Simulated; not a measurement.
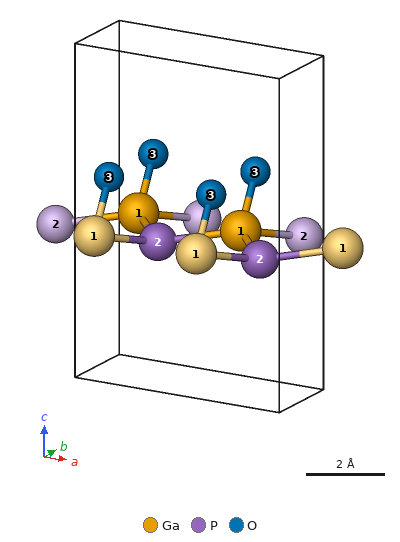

Figure 1. The starting structure (ball-and-stick view of the 2 × 1 repeat of the cell, with the vacuum cut short, seen slightly off an axis; neighbours outside the cell are drawn fainter; atoms are numbered from 1 in the order of the input). An atom can appear more than once, as a periodic image.

## Geometry relaxation of GaPO (part 1 of 3)

- system: GaPO (slab, 3 atoms in the cell)
- method: DFT PBE+D3(BJ), scalar-relativistic, plane waves, PAW, PAW set soft_1, spin-polarised

The input holds or restrains some coordinates. Forces given for the steps count only the free coordinates. Figures and captions count atoms from 1; the log counts them from 0 in places.

## Input file
```yaml
crystal:
  lattice:
    - [3.8812079124, 0.0, 0.0]
    - [-1.9406039562, 3.3612246495, 0.0]
    - [0.0, 0.0, 15.8968048773]
  atoms:
    - { symbol: Ga, position: [0.3333333333, 0.6666666667, 0.2765841885] }
    - { symbol: P, position: [0.6666666667, 0.3333333333, 0.2516228909] }
    - { symbol: O, position: [0.3333333333, 1.0, 0.361159266], spin: 2.0 }
basis:
  ecutwfc: 420
kpoints:
  mp_grid: { grid: [9, 9, 1] }
hamiltonian:
  xc: pbe
  pseudopotentials: { kind: paw, paw: { folder: soft_1 } }
  dispersion: d3bj
scf:
  occupations: { method: gaussian, width: 0.05 }
output:
  forces: true
  eigenvalues: true
  populations: true
  write_density: true
  write_potential: true
  elf: true
  volumetric_format: npy
magnetization:
  spin_polarized: true
relax:
  adjacent_minimum: "off"
  f_tol: 0.025
  max_steps: 16
  constraints: [{ sites: [0, 1] }, { sites: [2], fix: xy }]
efield:
  axis: 3
  dipole_correction: true
  ramp_width: 0.04
```

Run as:
```bash
dft run input.yaml --threads 1 --pin off --max-ram 3072MiB --backend cpu --events-out ev --progress --plain --runs-dir out
```

## Log
```
Engine: dft, x86_64-unknown-linux-gnu
Pseudopotentials: kind: paw
Pseudopotential: Ga, paw, valence charge 13, recommended cutoff 420 eV (normal), [file]
Pseudopotential: P, paw, valence charge 5, recommended cutoff 420 eV (normal), [file]
Pseudopotential: O, paw, valence charge 6, recommended cutoff 420 eV (normal), [file]
Functional definition: PBE
  parameter kappa = 0.804
  parameter beta = 0.06672455060314922
  exchange = pbe_x(kappa = kappa, mu = beta*pi^2/3)
  correlation = pbe_c(beta = beta)
Crystal: 3 atoms, lattice volume = 207.384 Å³
Basis set: ecut = 420 eV, 4097 PW (Γ), exchange–correlation on 54×54×216 points (8 copies of the dense FFT grid, shifted against one another)
Bands: 17, of which v1, the nominal top of the filled ones, is band 12 counted from 1 (11 counted from 0)
Symmetry: 1 space group operations
k-points: 41 of 81 (time reversal used)
Non-local potential: Ga, projectors of the file, l = 0: 2, l = 1: 2, l = 2: 3, l = 3: 1
Non-local potential: P, projectors of the file, l = 0: 2, l = 1: 2, l = 2: 1
Non-local potential: O, projectors of the file, l = 0: 2, l = 1: 2, l = 2: 1
PAW form: soft (Blöchl's): semilocal exchange-correlation on the pseudo side does not see the compensation charge
PAW one-centre angular grid: Ga, 590 points (default); XC on 64 Gauss nodes
PAW one-centre angular grid: P, 110 points (default); XC on 64 Gauss nodes
PAW one-centre angular grid: O, 110 points (default); XC on 64 Gauss nodes
Initial density: superposition of atomic densities (neutral atoms: chi_scale 0, normalization atom)
Starting moments: Σ|m| = 2 μB on 1 of 3 sites
Initial wavefunctions: pseudopotential atomic-orbital guess
Functional: x = pbe(κ = 0.804, μ = 0.2195149727645171), c = pbe(β = 0.06672455060314922)
SCF iter   1: F=—  HF=-5104.633154 eV  |F-HF|=—  |Δ(HF+E_count)|=         —  Δρ=6.09e-2 (↑1.85e-2 ↓6.09e-2)  dr2=9.62e0  dr2_m=2.39e0  M=0.000 μB ∫|m|=0.623 μB  β_m=0.30  ethr=3.10e-3  p=-0.000 e·Å  D=-2.18e-6 V/Å  ΔV_dip=0.00 eV  dr2_dipole=9.50e-1  V_vac-E_F(+/−)=7.12/7.12 eV  ⟨swp⟩=9.7  Hψ=10431  notcnv=0
efield: sawtooth ramp at fractional position 0.7864 (placed from the atoms, in the widest stretch of the axis that holds none; the zero of the levels goes with the place), width 0.0400; the density the first Hamiltonian is built on has a dipole p = -0.000 e·Å; the dipole correction subtracts the counter field D = -2.18e-6 V/Å, which shifts the + side's vacuum level by +0.00 eV against the − side's; the planar-averaged density in the ramp window peaks in size at 4.6e-6 e/Å³
preconditioner: auto → none  [insulator: Δε(μ)=0.600 eV  Ē_g=14.500 eV  σ=0.050 eV  W_gap=1.00  n_scr=14 (ndim 8)  ℏωp=12.6 eV  f_vac=0.673  D(μ)=0.00/eV (n_scr^D=0)  ε∞_Penn≈1.8]
SCF iter   2: F=—  HF=-5105.802388 eV  |F-HF|=—  |Δ(HF+E_count)|=    1.17e0  Δρ=4.41e-2 (↑4.41e-2 ↓2.74e-2)  dr2=2.24e1  dr2_m=2.35e-1  M=1.004 μB ∫|m|=1.234 μB  β_m=0.30  ethr=3.10e-3  p=-0.443 e·Å  D=-3.86e-1 V/Å  ΔV_dip=6.14 eV  dr2_dipole=3.49e0  V_vac-E_F(+/−)=8.31/2.17 eV  ⟨swp⟩=4.9  Hψ=4265  notcnv=0  defer=82  κ⁻¹=1.0e0(r=1)
preconditioner: auto → LDOS  [metal: Δε(μ)=0.003 eV  Ē_g=13.462 eV  σ=0.050 eV  W_gap=0.03  n_scr=14 (ndim 8)  ℏωp=12.6 eV  f_vac=0.682  D(μ)=3.92/eV (n_scr^D=8)]
spin=Collinear: LDOS preconditioning applied to the charge; magnetization (m = ρ↑ − ρ↓) channel mixes plain (no charge-response kernel on spin).
SCF iter   3: F=—  HF=-5103.808240 eV  |F-HF|=—  |Δ(HF+E_count)|=    1.99e0  Δρ=3.09e-2 (↑1.89e-2 ↓3.09e-2)  dr2=1.08e0  dr2_m=9.85e-1  M=0.000 μB ∫|m|=0.617 μB  β_m=0.30  ethr=3.10e-3  p=-0.159 e·Å  D=-1.39e-1 V/Å  ΔV_dip=2.21 eV  dr2_dipole=5.97e-2  V_vac-E_F(+/−)=7.81/5.60 eV  ⟨swp⟩=3.7  Hψ=3839  notcnv=0  defer=45  κ⁻¹=9.9e-4(r=2)
SCF iter   4: F=—  HF=-5103.858711 eV  |F-HF|=—  |Δ(HF+E_count)|=   5.05e-2  Δρ=2.05e-2 (↑2.05e-2 ↓1.45e-2)  dr2=2.78e-1  dr2_m=5.30e-1  M=0.000 μB ∫|m|=0.571 μB  β_m=0.30  ethr=3.10e-3  p=-0.243 e·Å  D=-2.12e-1 V/Å  ΔV_dip=3.37 eV  dr2_dipole=2.97e-2  V_vac-E_F(+/−)=7.77/4.40 eV  ⟨swp⟩=2.3  Hψ=2492  notcnv=0  defer=76  κ⁻¹=3.4e-4(r=3)
SCF iter   5: F=—  HF=-5103.948071 eV  |F-HF|=—  |Δ(HF+E_count)|=   8.94e-2  Δρ=1.51e-2 (↑1.12e-2 ↓1.51e-2)  dr2=7.89e-2  dr2_m=3.27e-1  M=0.000 μB ∫|m|=0.462 μB  β_m=0.30  ethr=1.16e-3  p=-0.208 e·Å  D=-1.81e-1 V/Å  ΔV_dip=2.88 eV  dr2_dipole=7.89e-3  V_vac-E_F(+/−)=7.47/4.58 eV  ⟨swp⟩=2.1  Hψ=1891  notcnv=0  defer=80  κ⁻¹=5.4e-5(r=4)
SCF iter   6: F=—  HF=-5104.006009 eV  |F-HF|=—  |Δ(HF+E_count)|=   5.79e-2  Δρ=1.02e-2 (↑1.02e-2 ↓1.01e-2)  dr2=2.44e-3  dr2_m=1.96e-1  M=0.000 μB ∫|m|=0.398 μB  β_m=0.30  ethr=3.29e-4  p=-0.221 e·Å  D=-1.93e-1 V/Å  ΔV_dip=3.07 eV  dr2_dipole=3.25e-7  V_vac-E_F(+/−)=7.48/4.41 eV  ⟨swp⟩=1.8  Hψ=2034  notcnv=0  defer=80  κ⁻¹=1.0e-5(r=5)
SCF iter   7: F=—  HF=-5104.045487 eV  |F-HF|=—  |Δ(HF+E_count)|=   3.95e-2  Δρ=8.23e-3 (↑7.82e-3 ↓8.23e-3)  dr2=1.07e-3  dr2_m=1.22e-1  M=0.000 μB ∫|m|=0.338 μB  β_m=0.30  ethr=1.02e-5  p=-0.217 e·Å  D=-1.89e-1 V/Å  ΔV_dip=3.00 eV  dr2_dipole=1.37e-4  V_vac-E_F(+/−)=7.41/4.40 eV  ⟨swp⟩=2.1  Hψ=2912  notcnv=0  defer=80
Mixer restart at iter 7: flushing history
spin-set hold released at iteration 7 (site moments contracting): the magnetisation degrees of freedom join the quasi-Newton model from the next iteration; the mixer history was flushed
SCF iter   8: F=—  HF=-5104.068743 eV  |F-HF|=—  |Δ(HF+E_count)|=   2.33e-2  Δρ=6.39e-3 (↑6.39e-3 ↓6.37e-3)  dr2=6.46e-5  dr2_m=7.73e-2  M=0.000 μB ∫|m|=0.290 μB  β_m=0.58  ethr=4.45e-6  p=-0.219 e·Å  D=-1.91e-1 V/Å  ΔV_dip=3.04 eV  dr2_dipole=3.85e-7  V_vac-E_F(+/−)=7.43/4.39 eV  ⟨swp⟩=2.3  Hψ=2370  notcnv=0  defer=80
density mixer auto → msr1: a metal under ldos (density of states about μ 0.35 of a free-electron gas's, 14 screened modes)
SCF iter   9: F=—  HF=-5104.112711 eV  |F-HF|=—  |Δ(HF+E_count)|=   4.40e-2  Δρ=2.61e-3 (↑2.83e-4 ↓2.61e-3)  dr2=2.42e-2  dr2_m=3.57e-3  M=0.000 μB ∫|m|=0.108 μB  β_m=0.50  ethr=6.51e-8  p=-0.210 e·Å  D=-1.83e-1 V/Å  ΔV_dip=2.92 eV  dr2_dipole=3.49e-3  V_vac-E_F(+/−)=7.42/4.51 eV  ⟨swp⟩=29.2  Hψ=23557  notcnv=0
SCF iter  10: F=—  HF=-5104.111774 eV  |F-HF|=—  |Δ(HF+E_count)|=   9.36e-4  Δρ=8.63e-4 (↑8.63e-4 ↓6.58e-4)  dr2=4.70e-4  dr2_m=1.07e-3  M=0.000 μB ∫|m|=0.075 μB  β_m=0.75  ethr=2.69e-7  p=-0.222 e·Å  D=-1.93e-1 V/Å  ΔV_dip=3.07 eV  dr2_dipole=6.90e-5  V_vac-E_F(+/−)=7.47/4.39 eV  ⟨swp⟩=3.7  Hψ=3707  notcnv=0  defer=29
SCF iter  11: F=—  HF=-5104.113583 eV  |F-HF|=—  |Δ(HF+E_count)|=   1.81e-3  Δρ=4.21e-4 (↑3.93e-4 ↓4.21e-4)  dr2=1.65e-5  dr2_m=3.13e-4  M=0.000 μB ∫|m|=0.042 μB  β_m=0.88  ethr=2.69e-7  p=-0.220 e·Å  D=-1.92e-1 V/Å  ΔV_dip=3.05 eV  dr2_dipole=1.28e-6  V_vac-E_F(+/−)=7.47/4.41 eV  ⟨swp⟩=3.0  Hψ=2844  notcnv=0  defer=45
SCF iter  12: F=—  HF=-5104.114357 eV  |F-HF|=—  |Δ(HF+E_count)|=   7.74e-4  Δρ=1.55e-4 (↑1.55e-4 ↓1.46e-4)  dr2=1.02e-4  dr2_m=1.49e-5  M=0.000 μB ∫|m|=0.009 μB  β_m=0.69  ethr=6.51e-8  p=-0.221 e·Å  D=-1.93e-1 V/Å  ΔV_dip=3.06 eV  dr2_dipole=1.26e-6  V_vac-E_F(+/−)=7.47/4.41 eV  ⟨swp⟩=22.2  Hψ=20134  notcnv=0
SCF iter  13: F=—  HF=-5104.114302 eV  |F-HF|=—  |Δ(HF+E_count)|=   5.47e-5  Δρ=6.19e-5 (↑5.86e-5 ↓6.19e-5)  dr2=1.69e-6  dr2_m=6.53e-6  M=0.000 μB ∫|m|=0.004 μB  β_m=0.84  ethr=6.51e-8  p=-0.220 e·Å  D=-1.92e-1 V/Å  ΔV_dip=3.05 eV  dr2_dipole=7.23e-8  V_vac-E_F(+/−)=7.47/4.41 eV  ⟨swp⟩=13.5  Hψ=14659  notcnv=0
SCF iter  14: F=—  HF=-5104.114316 eV  |F-HF|=—  |Δ(HF+E_count)|=   1.35e-5  Δρ=1.93e-5 (↑1.93e-5 ↓1.39e-5)  dr2=1.90e-6  dr2_m=2.50e-7  M=0.000 μB ∫|m|=0.001 μB  β_m=0.72  ethr=7.03e-9  p=-0.220 e·Å  D=-1.92e-1 V/Å  ΔV_dip=3.06 eV  dr2_dipole=1.12e-7  V_vac-E_F(+/−)=7.47/4.41 eV  ⟨swp⟩=15.4  Hψ=13873  notcnv=0
SCF iter  15: F=—  HF=-5104.114316 eV  |F-HF|=—  |Δ(HF+E_count)|=   1.69e-7  Δρ=6.66e-6 (↑6.18e-6 ↓6.66e-6)  dr2=1.07e-7  dr2_m=6.58e-8  M=0.000 μB ∫|m|=0.000 μB  β_m=0.74  ethr=7.03e-9  p=-0.220 e·Å  D=-1.92e-1 V/Å  ΔV_dip=3.05 eV  dr2_dipole=1.42e-8  V_vac-E_F(+/−)=7.47/4.41 eV  ⟨swp⟩=14.5  Hψ=12460  notcnv=0
SCF iter  16: F=—  HF=-5104.114316 eV  |F-HF|=—  |Δ(HF+E_count)|=   6.33e-8  Δρ=3.04e-6 (↑2.65e-6 ↓3.04e-6)  dr2=4.07e-9  dr2_m=1.46e-8  M=0.000 μB ∫|m|=0.000 μB  β_m=0.82  ethr=4.47e-10  p=-0.220 e·Å  D=-1.92e-1 V/Å  ΔV_dip=3.06 eV  dr2_dipole=9.54e-12  V_vac-E_F(+/−)=7.47/4.41 eV  ⟨swp⟩=11.5  Hψ=10614  notcnv=0
SCF iter  17: F=-5104.114316 eV  HF=-5104.114316 eV  |F-HF|=6.22e-10  |Δ(HF+E_count)|=   2.08e-8  Δρ=1.24e-6 (↑1.24e-6 ↓1.22e-6)  dr2=1.82e-9  dr2_m=2.64e-9  M=0.000 μB ∫|m|=0.000 μB  ethr=1.69e-11  p=-0.220 e·Å  D=-1.92e-1 V/Å  ΔV_dip=3.06 eV  dr2_dipole=1.64e-10  V_vac-E_F(+/−)=7.47/4.41 eV  ⟨swp⟩=10.3  Hψ=9953  notcnv=0
WARN: the starting moments were not kept: the SCF closed with an absolute magnetisation of 7.0e-5 μB, where they sum to 2 μB in size (1 site). That is at most 0.1 of that sum. Measured as dr2_m measures the in/out step, that magnetisation stands 2.3e-9 eV from none, at or under the dr2_threshold of 1.6e-5 eV: it is no larger than a step whose dr2_m would equal this threshold. The system may hold no moment; this SCF shows only that its start led to no more than that. To try another start: raise the starting moments (crystal.atoms[].spin, magnetization.per_species, magnetization.initial_magnetization, or on a non-collinear deck that types none of these the spinor_matrix: blocks that start its atoms; where the total moment is fixed, keep their sum and leave initial_magnetization as it is; typed ones take the place of any that the run laid by itself, positive ones on a crystal's lanthanoids without a Hubbard term where scf.initial_density.shell_occupations: [] is typed) or, if the notice of its spin-set hold's release reads "site moments contracting" or "site moments show no strong build", lengthen the hold (scf.mixing.spin_hold: { on: { confirm: 4 } }). Each may lead to a state that holds a moment. A second SCF, from the converged charge density, with the starting moments and any scf.initial_density.shell_occupations laid on it anew, would have followed, and was not run: the deck does not ask for one (magnetization.retry_lost_moments is false, the default). To let it run, set magnetization.retry_lost_moments: true and run the deck again, where that key's refused combinations let it; where memory then withholds it, that run's warning says so.
SCF 1 converged in 17 iterations: F = -5104.114316 eV  dr2 = 1.82e-9
  greatest PAW one-centre occupation: 0.995 electrons in one spin orbital (limit 2), on the Ga atom at site 0 (counted from 0), in its partial waves of l = 2
relax step   1: F+E_penalty+E_count = -5104.11431560 eV  Δ(F+E_penalty+E_count) = +0.000e0 eV  max|allowed force component| = 2.081e0 eV/Å  Δτ_max = 0.0000 Å  (17 SCF iters, dr2 threshold 1.56e-5 eV, accepted)
Initial density: handed on by an earlier stage of this run
Starting moments: Σ|m| = 2 μB on 1 of 3 sites; this step starts from the density that it was given
Initial wavefunctions: those handed on with the density
iter 1 solved again at ethr=2.32e-4 eV; its pass at ethr=3.10e-3 eV (dr2=5.56e-2 eV) is discarded
```

The PBE+D3(BJ) relaxation behind this (3 atoms in its input) took 3.1 min of wall time on one thread of Intel Xeon Platinum 8488C (Sapphire Rapids), with a peak memory of 0.67 GiB. The host was shared, so the time is rough. The program was a development build.
